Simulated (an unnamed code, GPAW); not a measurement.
# Geometry or basis: what sets the conductance of a Ti chain with an O atom bridging one bond, part 3 of 4

How well does a Ti chain with an O atom bridging one bond conduct once its atoms have relaxed, and how much do cheaper levels lose?

GPAW 26.7.0 and the unnamed code; unnamed-code plane waves; relaxation of the junction with the lead ends held; PAW set soft_1 (the session's first sound run).

So far, transmission at the Fermi level (one spin): step 3 (plane-wave reference (PBE)) 0.470.

## 4. Double-zeta polarised basis

Localised orbitals split the wire into layers that couple to their neighbours alone, which is what the Green's function method needs; double zeta with polarisation is the usual level for numbers.

This step: GPAW LCAO, PAW setups; Landauer transmission from Green's functions with principal layers (ASE), zero bias (GPAW 26.7.0).

File run.py:

```python
import json
import numpy as np
from ase import Atoms
from ase.transport.calculators import TransportCalculator
from gpaw import GPAW, FermiDirac
from gpaw.lcao.tools import get_lcao_hamiltonian
from scipy.linalg import eigh

# The junction with lead layers at both ends, along the third cell vector
device = Atoms(
    ['Ti', 'Ti', 'Ti', 'Ti', 'Ti', 'Ti', 'Ti', 'Ti', 'O', 'Ti', 'Ti', 'Ti', 'Ti', 'Ti', 'Ti', 'Ti', 'Ti'],
    positions=[
        [4.50000, 4.50000, 1.15000],
        [4.50000, 4.50000, 3.45000],
        [4.50000, 4.50000, 5.75000],
        [4.50000, 4.50000, 8.05000],
        [4.50000, 4.50000, 10.35000],
        [4.50000, 4.50000, 12.65000],
        [5.23941, 5.05602, 14.36539],
        [5.57127, 5.29655, 17.92955],
        [5.43594, 5.19485, 19.64818],
        [5.60568, 5.29639, 21.62160],
        [6.00624, 5.54390, 23.47566],
        [4.50000, 4.50000, 24.35000],
        [4.50000, 4.50000, 26.65000],
        [4.50000, 4.50000, 28.95000],
        [4.50000, 4.50000, 31.25000],
        [4.50000, 4.50000, 33.55000],
        [4.50000, 4.50000, 35.85000]],
    cell=[[9.0, 0.0, 0.0], [0.0, 9.0, 0.0], [0.0, 0.0, 37.0]],
    pbc=True)

# One principal layer of the lead: the first 5 atoms of the device
lead = Atoms(
    ['Ti', 'Ti', 'Ti', 'Ti', 'Ti'],
    positions=[
        [4.50000, 4.50000, 1.15000],
        [4.50000, 4.50000, 3.45000],
        [4.50000, 4.50000, 5.75000],
        [4.50000, 4.50000, 8.05000],
        [4.50000, 4.50000, 10.35000]],
    cell=[[9.0, 0.0, 0.0], [0.0, 9.0, 0.0], [0.0, 0.0, 11.5]],
    pbc=True)

settings = dict(mode='lcao', basis='dzp', xc='PBE', h=0.18,
                occupations=FermiDirac(0.1), maxiter=250,
                mixer=dict(beta=0.1, nmaxold=8, weight=100.0),
                convergence=dict(density=0.0001))
energies = np.arange(-2, 2 + 1e-9, 0.025)
eta = 0.0001
n1, n2 = 1, 1
# k and -k transmit alike, so half of the mesh across the current serves
mesh = [(i, j) for i in range(n1) for j in range(n2) if (i, j) <= (-i % n1, -j % n2)]
weights = np.array([1 if (i, j) == (-i % n1, -j % n2) else 2 for i, j in mesh]) / (n1 * n2)


def ground_state(atoms, size, txt):
    atoms.calc = GPAW(kpts={'size': size, 'gamma': True}, symmetry={'tolerance': 1e-3}, txt=txt, **settings)
    atoms.get_potential_energy()
    return atoms.calc.get_fermi_level()


def blocks(atoms, fermi, points, nz, cells):
    """H - E_F S and S between cell 0 and the cells above it, at each point across the current."""
    kz = np.arange(nz) / nz
    calc = atoms.calc.fixed_density(kpts=[(*k, z) for k in points for z in kz], symmetry='off', txt=None)
    H, S = get_lcao_hamiltonian(calc)
    H = (H - fermi * S).reshape(len(H), len(points), nz, *S.shape[1:])
    S = S.reshape(H.shape[1:])
    phases = [np.exp(-2j * np.pi * kz * R) / nz for R in cells]
    return [(np.einsum('skzij,z->ksij', H, p), np.einsum('kzij,z->kij', S, p)) for p in phases]


def pair(a, b):
    return np.block([[a, b], [b.T.conj(), a]])


def count_channels(h, s, cells, nk=240):
    """Half the number of times that the lead's bands cross each energy, unfolded to its shortest repeat."""
    b = len(h) // cells
    bands = []
    for k in (np.arange(nk + 1) + 0.5) / nk:
        hk, sk = h[:b, :b].copy(), s[:b, :b].copy()
        for R in range(1, cells):
            phase, block = np.exp(2j * np.pi * k * R), slice(R * b, (R + 1) * b)
            hk += h[:b, block] * phase + (h[:b, block] * phase).T.conj()
            sk += s[:b, block] * phase + (s[:b, block] * phase).T.conj()
        w, u = eigh(sk)
        x = u[:, w > 1e-5] / w[w > 1e-5]**0.5  # drop near-dependent combinations
        bands.append(np.r_[eigh(x.T.conj() @ hk @ x, eigvals_only=True), [1e9] * (w <= 1e-5).sum()])
    below = np.array(bands)[:, :, None] < energies
    return (below[1:] != below[:-1]).sum((0, 1)) / 2


fermi_lead = ground_state(lead, (1, 1, 10), 'lead.txt')
fermi_device = ground_state(device, (1, 1, 2), 'device.txt')
T, channels, eigen, tail, misfit, shifts = [], [], [], 0.0, 0.0, []
for first in range(0, len(mesh), 384):
    points = [(i / n1, j / n2) for i, j in mesh[first:first + 384]]
    (H0k, S0k), (H1k, S1k), (H2k, _) = blocks(lead, fermi_lead, points, 5, range(3))
    [(Hk, Sk)] = blocks(device, fermi_device, points, 2, [0])
    tail = max(tail, abs(H2k).max())
    for H0, S0, H1, S1, H, S in zip(H0k, S0k, H1k, S1k, Hk, Sk):
        n = len(S0)
        # Shift the lead onto the potential of the device's first layer
        shift = ((H[:, 0, 0] - H0[:, 0, 0]) / S0[0, 0]).real.mean()
        shifts.append(shift)
        misfit = max(misfit, abs(H[:, :n, :n] - H0 - shift * S0).max())
        Tk, Ck, Ek = [], [], []
        for s in range(len(H)):
            t = s % len(H0)  # a lead without moments serves both spins
            h1, s1 = pair(H0[t] + shift * S0, H1[t] + shift * S1), pair(S0, S1)
            leads = dict(h1=h1, s1=s1, energies=energies, eta=eta, eta1=eta, eta2=eta)
            calc = TransportCalculator(h=H[s], s=S, eigenchannels=3, **leads)
            Tk.append(calc.get_transmission())
            Ek.append(np.sort(calc.eigenchannels_ne, axis=0)[::-1])
            Ck.append(count_channels(h1, s1, 10))
        T.append(Tk)
        channels.append(Ck)
        eigen.append(Ek)
T, channels = np.array(T), np.array(channels)
mean, open_channels = np.einsum('kse,k->se', T, weights), np.einsum('kse,k->se', channels, weights)

print(f'basis functions: device {len(S)}, principal layer {n}')
print(f'Fermi level: lead {fermi_lead:.4f} eV, device {fermi_device:.4f} eV; lead shifted by {np.mean(shifts):.4f} eV')
print(f'largest coupling past the next layer {tail:.2e} eV, largest misfit of the first layer {misfit:.3f} eV')
print('  E-E_F (eV)   ' + 'T (one spin)  channels')
for e, t, c in zip(energies, mean.T, open_channels.T):
    print(f'{e:10.3f}  ', *[f'{x:11.4e}' for x in t], *[f'{x:9.4f}' for x in c])

kT = 8.617333e-5 * 300
fine = np.linspace(energies[0], energies[-1], 4001)
both = np.exp(np.interp(fine, energies, np.log(np.maximum(mean.sum(0) * 2 / len(mean), 1e-30))))
fermi = lambda mu: 1 / (1 + np.exp(np.clip((fine - mu) / kT, -200, 200)))
slope = fermi(0) * (1 - fermi(0)) / kT
G = np.trapezoid(both * slope, fine) / 2
seebeck = -np.trapezoid(both * slope * fine, fine) / (2 * G * 300) * 1e6
print(f'conductance at 300 K: {G:.5g} G0 a cell; thermopower {seebeck:.4g} uV/K')
bias = [0.1, 0.2, 0.5, 1.0, 1.5, 2.0]
current = [38.74 * np.trapezoid(both * (fermi(V / 2) - fermi(-V / 2)), fine) for V in bias]
for V, I in zip(bias, current):
    print(f'current from the zero-bias T(E) at {V} V: {I:.5g} uA')
zero = abs(energies).argmin()
json.dump(dict(energies=energies.tolist(), T=mean.tolist(), channels=open_channels.tolist(), G=G, seebeck=seebeck,
               bias=bias, current=current, tail=tail, misfit=misfit, shift=np.mean(shifts), n_device=len(S), n_lead=n,
               fermi=[fermi_lead, fermi_device], energy=device.get_potential_energy(),
               moments=device.get_magnetic_moments().tolist(), mesh=mesh, weights=weights.tolist(),
               T_k=T[:, :, zero].tolist(), eigen=np.array(eigen[0]).tolist()), open('result.json', 'w'))
```

Run with:

```console
> OMP_NUM_THREADS=1 OPENBLAS_NUM_THREADS=1 python run.py
```

Log:

```text
basis functions: device 477, principal layer 145
Fermi level: lead -2.0137 eV, device -2.0114 eV; lead shifted by -0.0131 eV
largest coupling past the next layer 1.94e-07 eV, largest misfit of the first layer 0.145 eV
  E-E_F (eV)   T (one spin)  [channel counts left out]
    -2.000    2.6583e-06
    -1.975    4.0805e-05
    -1.950    1.6186e-04
    -1.925    4.4954e-04
    -1.900    1.0158e-03
    -1.875    1.9386e-03
    -1.850    3.1584e-03
    -1.825    4.4720e-03
    -1.800    5.6856e-03
    -1.775    6.7340e-03
    -1.750    7.6544e-03
    -1.725    8.5147e-03
    -1.700    9.3755e-03
    -1.675    1.0281e-02
    -1.650    1.1260e-02
    -1.625    1.2334e-02
[...]
1.825    1.8130e-01
     1.850    1.9554e-01
     1.875    2.2327e-01
     1.900    3.6261e-01
     1.925    9.7399e-01
     1.950    3.8693e-01
     1.975    1.8192e-01
     2.000    1.6288e-01
conductance at 300 K: 0.46741 G0 a cell; thermopower -13.3 uV/K
current from the zero-bias T(E) at 0.1 V: 3.5969 uA
current from the zero-bias T(E) at 0.2 V: 7.1384 uA
current from the zero-bias T(E) at 0.5 V: 17.336 uA
current from the zero-bias T(E) at 1.0 V: 32.773 uA
current from the zero-bias T(E) at 1.5 V: 53.446 uA
current from the zero-bias T(E) at 2.0 V: 59.278 uA
```

This step gave:

```
conductance                                    : 0.4674 G₀
largest coupling past the next principal layer : 1.94e-7 eV
largest misfit of the first principal layer    : 0.1452 eV
shift that aligns the lead                     : -0.01308 eV
basis functions of the junction                : 477
basis functions of a principal layer           : 145
transmission at the Fermi level (one spin)     : 0.4849
```

One spin. Transmission, zone mean against energy, zero at the Fermi level:

```
energy (eV)  transmission, zone mean
    -2.0000                   2.7e-6
    -1.7500                  0.00765
    -1.5000                   0.0194
    -1.2500                   0.0593
    -1.0000                   0.0818
    -0.7500                   0.0992
    -0.5000                    0.101
    -0.2500                    0.190
     0.0000                    0.485
     0.1250                    0.753
     0.2500                    0.635
     0.5000                    0.820
     0.6250                     1.73
     0.7500                    0.343
     1.0000                    0.236
     1.2500                    0.328
     1.4250                    0.754
     1.5000                    0.557
     1.5750                    0.752
     1.7500                    0.266
     1.9250                    0.974
     2.0000                    0.163
```

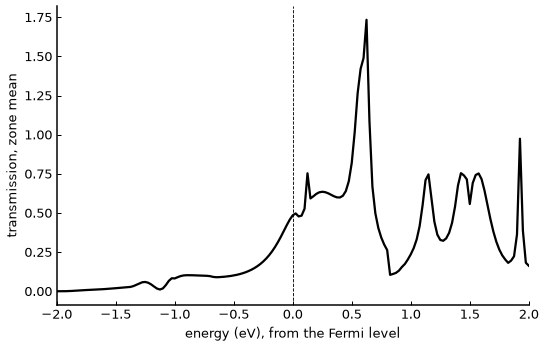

Transmission, zone mean against energy.

Not self-consistent under bias; the bias window is split evenly. Table of current through one cell, from the zero-bias transmission by bias:

```
bias (V)  current through one cell, from the zero-bias transmission (μA)
   0.100                                                            3.60
   0.200                                                            7.14
   0.500                                                            17.3
   1.000                                                            32.8
   1.500                                                            53.4
   2.000                                                            59.3
```

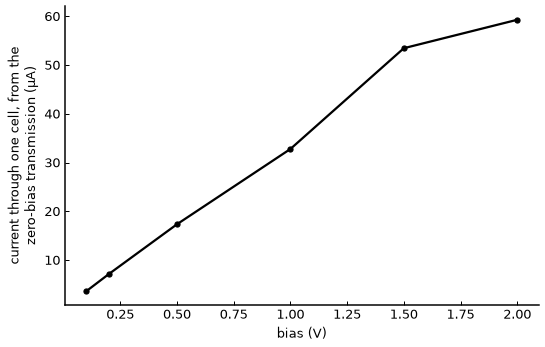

Current through one cell, from the zero-bias transmission against bias.

The transmission of the three most open eigenchannels by energy, zero at the Fermi level:

```
energy (eV)  channel 1  channel 2  channel 3
    -2.0000     2.6e-6     9.2e-8          0
    -1.7500    0.00765     1.6e-8          0
    -1.5000     0.0194     1.6e-8          0
    -1.2500     0.0582     8.0e-4     3.0e-4
    -1.0000     0.0688     0.0100    0.00271
    -0.7500     0.0887    0.00881    0.00156
    -0.5000     0.0985    0.00104    0.00103
    -0.2500      0.187    0.00134     6.9e-4
     0.0000      0.481    0.00250    0.00149
     0.2500      0.600     0.0289    0.00497
     0.5000      0.441      0.339     0.0402
     0.7500      0.271     0.0536     0.0183
     1.0000      0.163     0.0718    0.00130
     1.2500      0.314     0.0137     3.3e-4
     1.5000      0.538     0.0192     4.8e-9
     1.7500      0.244     0.0228     3.8e-9
     2.0000      0.163     3.7e-4     2.7e-9
```

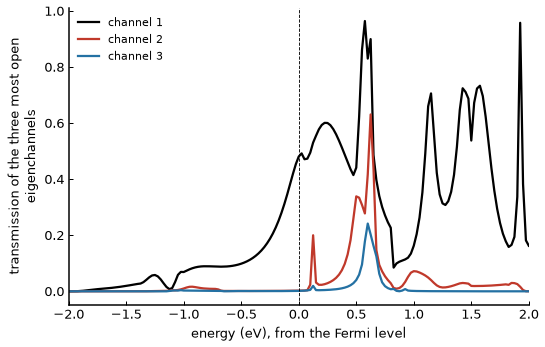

Transmission of the three most open eigenchannels, plotted against energy.

At the Fermi level T is 0.485 against 0.470 in plane waves. Couplings past the next layer reach 1.9e-7 eV, small enough to drop; the matrix elements of the cell's first layer differ from the bulk lead's by up to 0.15 eV. That layer keeps its own values in the calculation, and only beyond it is the lead taken as perfect. The Fermi levels of lead and junction count from different zeros of potential, one for each periodic cell; with both set to zero, the small remaining shift is what aligns them. By hand: G = 0.4674 × 77.48 μS = 36.2 μS, a resistance of 27.6 kΩ; at 0.1 V a linear junction would pass 3.62 μA, and the integral over the bias window gives 3.60 μA.

## 5. Single-zeta polarised basis

One radial function a shell plus polarisation makes the matrices smaller; the question is what that costs.

Edit run.py of step 4 so:

```diff
@@ -44,3 +44,3 @@
 
-settings = dict(mode='lcao', basis='dzp', xc='PBE', h=0.18,
+settings = dict(mode='lcao', basis='szp(dzp)', xc='PBE', h=0.18,
                 occupations=FermiDirac(0.1), maxiter=250,
```

Log:

```text
basis functions: device 265, principal layer 80
Fermi level: lead -1.8840 eV, device -1.8584 eV; lead shifted by -0.0045 eV
largest coupling past the next layer 2.02e-07 eV, largest misfit of the first layer 0.161 eV
  E-E_F (eV)   T (one spin)  [channel counts left out]
    -2.000    8.7882e-04
    -1.975    1.8158e-03
    -1.950    3.2628e-03
[...]
1.975    1.5816e-01
     2.000    1.8073e-01
conductance at 300 K: 0.50437 G0 a cell; thermopower -22.12 uV/K
current from the zero-bias T(E) at 0.1 V: 3.8935 uA
current from the zero-bias T(E) at 0.2 V: 7.7115 uA
current from the zero-bias T(E) at 0.5 V: 18.204 uA
current from the zero-bias T(E) at 1.0 V: 33.386 uA
current from the zero-bias T(E) at 1.5 V: 48.026 uA
current from the zero-bias T(E) at 2.0 V: 56.85 uA
```

Numbers from this step:

- conductance: 0.5044 G₀
- largest coupling past the next principal layer: 2.02e-7 eV
- largest misfit of the first principal layer: 0.1611 eV
- shift that aligns the lead: -0.004532 eV
- basis functions of the junction: 265
- basis functions of a principal layer: 80
- transmission at the Fermi level (one spin): 0.5096

One spin. Table of transmission, zone mean by energy, zero at the Fermi level:

```
energy (eV)  transmission, zone mean
     -2.000                   8.8e-4
     -1.800                  0.00951
     -1.600                   0.0130
     -1.400                   0.0194
     -1.200                   0.0166
     -1.000                   0.0880
     -0.800                   0.0719
     -0.600                   0.0734
     -0.400                    0.108
     -0.200                    0.221
      0.000                    0.510
      0.200                    0.651
      0.400                    0.588
      0.600                     1.57
      0.800                    0.250
      1.000                    0.709
      1.025                    0.846
      1.200                    0.250
      1.400                    0.630
      1.450                    0.784
      1.575                    0.797
      1.600                    0.788
      1.800                    0.396
      1.850                    0.864
      2.000                    0.181
```

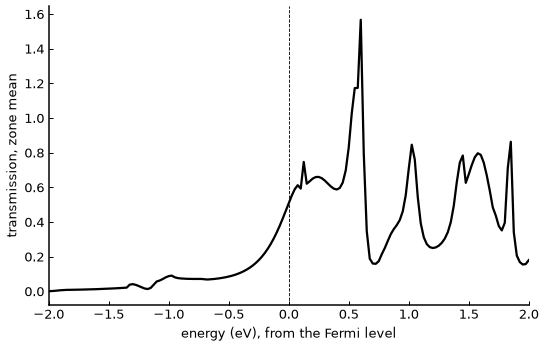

Transmission, zone mean against energy.

The conductance, 0.504 G₀, lies 7.9 % above that of the dzp run.

## 6. GPAW, sz: basis = "sz(dzp)"

One function for each valence shell of the setup, as for a first survey of a large system.

Edit run.py of step 5 so:

```diff
@@ -44,3 +44,3 @@
 
-settings = dict(mode='lcao', basis='szp(dzp)', xc='PBE', h=0.18,
+settings = dict(mode='lcao', basis='sz(dzp)', xc='PBE', h=0.18,
                 occupations=FermiDirac(0.1), maxiter=250,
```

Log:

```text
basis functions: device 212, principal layer 65
Fermi level: lead -1.7016 eV, device -1.7522 eV; lead shifted by -0.0160 eV
largest coupling past the next layer 2.15e-07 eV, largest misfit of the first layer 0.183 eV
  E-E_F (eV)   T (one spin)  [channel counts left out]
    -2.000    3.4268e-03
    -1.975    4.9767e-03
    -1.950    6.5300e-03
[...]
1.975    8.9643e-02
     2.000    8.8832e-02
conductance at 300 K: 0.50643 G0 a cell; thermopower -28.01 uV/K
current from the zero-bias T(E) at 0.1 V: 3.9319 uA
current from the zero-bias T(E) at 0.2 V: 7.9059 uA
current from the zero-bias T(E) at 0.5 V: 18.81 uA
current from the zero-bias T(E) at 1.0 V: 32.712 uA
current from the zero-bias T(E) at 1.5 V: 41.819 uA
current from the zero-bias T(E) at 2.0 V: 54.129 uA
```

This step gave:

```yaml
conductance: 0.5064 G₀
largest_coupling_past_the_next_principal_layer: 2.15e-7 eV
largest_misfit_of_the_first_principal_layer: 0.1829 eV
shift_that_aligns_the_lead: -0.01602 eV
basis_functions_of_the_junction: 212
basis_functions_of_a_principal_layer: 65
transmission_at_the_fermi_level_one_spin: 0.5039
```

One spin. The transmission, zone mean by energy, zero at the Fermi level:

```
energy (eV)  transmission, zone mean
    -2.0000                  0.00343
    -1.7500                  0.00875
    -1.5000                   0.0112
    -1.2500                   0.0312
    -1.0000                   0.0675
    -0.7500                   0.0576
    -0.5000                   0.0750
    -0.2500                    0.167
     0.0000                    0.504
     0.1250                    0.906
     0.2500                    0.672
     0.5000                    0.782
     0.5500                    0.811
     0.7500                    0.355
     1.0000                    0.878
     1.2500                    0.240
     1.5000                    0.520
     1.6000                    0.779
     1.7500                    0.423
     1.8250                     1.02
     2.0000                   0.0888
```

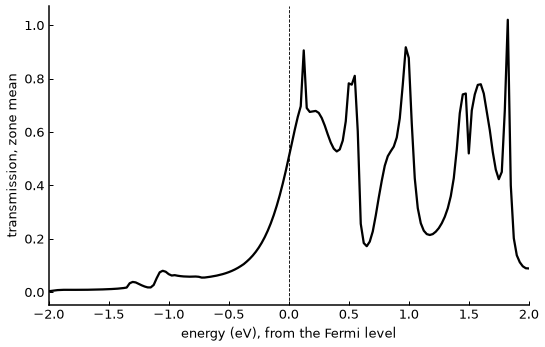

Transmission, zone mean against energy.

The conductance, 0.506 G₀, lies 8.3 % above that of the dzp run.

## 7. LDA in the dzp basis: xc = "LDA"

Back in the dzp basis, the functional changes from PBE to LDA, to set the spread between functionals beside that between bases.

Edit run.py of step 6 so:

```diff
@@ -44,3 +44,3 @@
 
-settings = dict(mode='lcao', basis='sz(dzp)', xc='PBE', h=0.18,
+settings = dict(mode='lcao', basis='dzp', xc='LDA', h=0.18,
                 occupations=FermiDirac(0.1), maxiter=250,
```

Log:

```text
basis functions: device 477, principal layer 145
Fermi level: lead -2.2256 eV, device -2.2312 eV; lead shifted by -0.0139 eV
largest coupling past the next layer 2.50e-07 eV, largest misfit of the first layer 0.154 eV
  E-E_F (eV)   T (one spin)  [channel counts left out]
    -2.000    9.4885e-06
    -1.975    4.9457e-05
    -1.950    1.5397e-04
[...]
1.975    2.1831e-01
     2.000    1.9672e-01
conductance at 300 K: 0.48575 G0 a cell; thermopower -10.31 uV/K
current from the zero-bias T(E) at 0.1 V: 3.7563 uA
current from the zero-bias T(E) at 0.2 V: 7.5466 uA
current from the zero-bias T(E) at 0.5 V: 18.525 uA
current from the zero-bias T(E) at 1.0 V: 35.413 uA
current from the zero-bias T(E) at 1.5 V: 57.287 uA
current from the zero-bias T(E) at 2.0 V: 63.537 uA
```

Numbers from this step:

- conductance: 0.4858 G₀
- largest coupling past the next principal layer: 2.50e-7 eV
- largest misfit of the first principal layer: 0.1545 eV
- shift that aligns the lead: -0.01386 eV
- basis functions of the junction: 477
- basis functions of a principal layer: 145
- transmission at the Fermi level (one spin): 0.5011

The conductance, 0.486 G₀, lies 3.9 % above that of the dzp run.

(Part 3 of 4 ends here.)

[Logs are printed without paths, hosts, clocks, repeated set-up lines and the standing remarks that a program may print on its own settings, such as how far it seeks lower states.]

[Hosts, paths, dates, database ids (printed as entryN), source tags and the programs' standing remarks are cut or masked in the printed files.]
